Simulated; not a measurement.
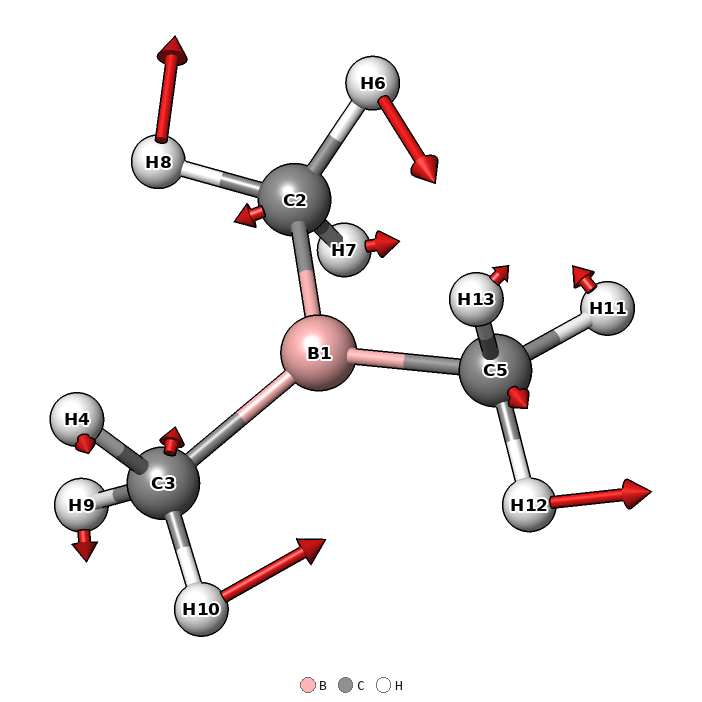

The arrows show one normal mode. Harmonic vibrations computed with RKS PBE0-D4/def2-TZVP at a stationary point of the same level.

### At what wavenumber does it lie?

881 cm⁻¹; it is mode 12 of 33 counted from the lowest.

Timing: a run of the PBE0-D4/def2-TZVP vibrational analysis behind this (13 atoms in its input) took 2.1 min of wall time on 4 threads of Arm Neoverse V1. The host was shared, so the time is rough. The program was a development build.
